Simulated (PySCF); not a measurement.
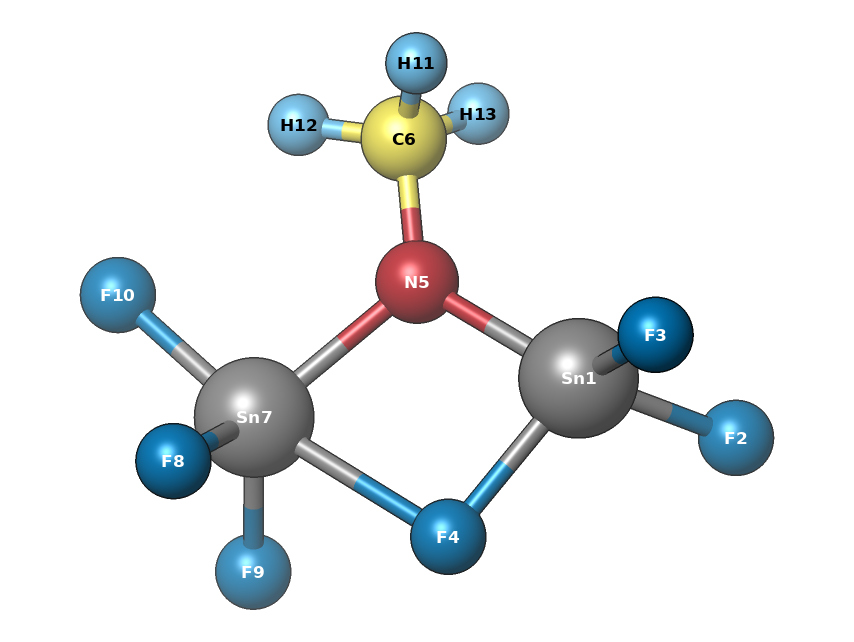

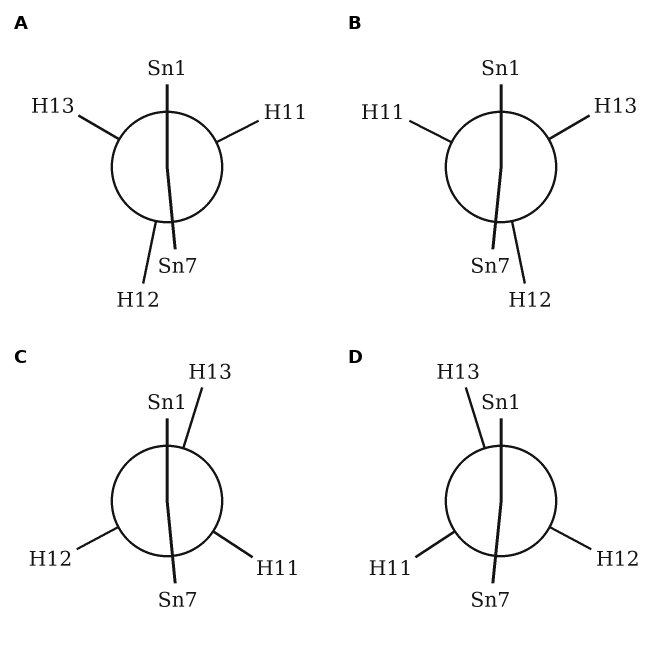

Depth is shown by fading: the farther an atom, the more it takes the colour of the background. Bonds that would overlap in a projection are set slightly apart. The geometry was computed by an optimisation with PBE0-D3(BJ)/def2-SVP. No frequency run is at hand to confirm it as a minimum.

**Which Newman projection shows the view along N5–C6, with N5 in front?**

B. The torsion angle Sn7–N5–C6–H11 is 111°, anticlinal.

The PBE0-D3(BJ)/def2-SVP geometry optimisation behind this (13 atoms in its input) took 9.5 min of wall time on one thread of Arm Neoverse V2, with a peak memory of 0.86 GiB. The host was shared with other jobs, which can slow a run.
